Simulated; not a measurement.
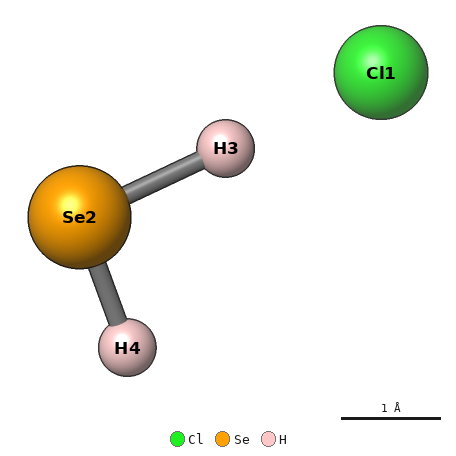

Simulated data, not a measurement (program: the program).

Orthographic view. Distant atoms are faded towards the background colour. State: charge −1, singlet. Geometry: a pair of rigid molecules at a changed separation.

List all interatomic distances (Å) as a matrix.

```tsv
atom	Cl1	Se2	H3	H4
Cl1	0.00			
Se2	3.45	0.00		
H3	1.79	1.67	0.00	
H4	3.82	1.47	2.27	0.00
```

Timing: the PBE-D4/def2-TZVPPD run behind this (4 atoms in its input) took 1 s of wall time on 2 threads of Arm Neoverse V2. The host was shared, so the time is rough. The program was a development build.
